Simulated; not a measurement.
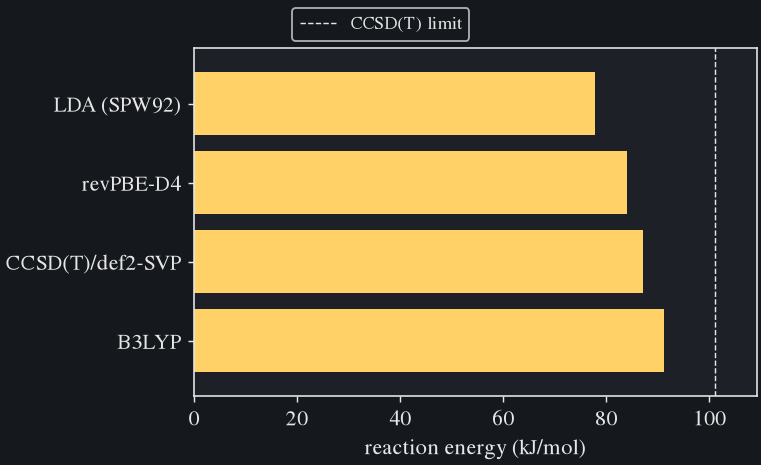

Electronic reaction energy of ZnH₂SO ([OH][Zn][SH]) + BH₃ (B) → ZnBH₃O ([BH2][Zn][OH]) + H₂S (S) (SMILES in brackets) at several levels (functionals in def2-TZVPP unless a basis is named), isolated molecules at PBE0-D4 triple-zeta geometries, minima by their frequencies, no zero-point or thermal terms. The line is frozen-core CCSD(T) at the basis limit (MP2 extrapolated from triple and quadruple zeta, plus CCSD(T) less MP2 in a smaller set). Choice of cores on heavy atoms: Zn/Cu 3s3p. No dispersion term is added to B3LYP. The distance of CCSD(T)/def2-SVP to the limit includes basis error. The limit lies 5.8 kJ/mol from CCSD(T)/def2-TZVPP, so the line itself is uncertain by a part of that.

> Which level comes closest to the line (CCSD(T) limit), and which misses most?

Closest B3LYP (91.3 kJ/mol), against 101.1 kJ/mol; farthest LDA (SPW92) (77.9 kJ/mol).

> Give the values.

| level | kJ/mol | less CCSD(T) limit |
| --- | --- | --- |
| LDA (SPW92) | 77.9 | −23.2 |
| revPBE-D4 | 84.0 | −17.1 |
| CCSD(T)/def2-SVP | 87.1 | −14.0 |
| B3LYP | 91.3 | −9.8 |
| CCSD(T) limit | 101.1 | 0.0 |

Caveats: no scalar relativity up to krypton.
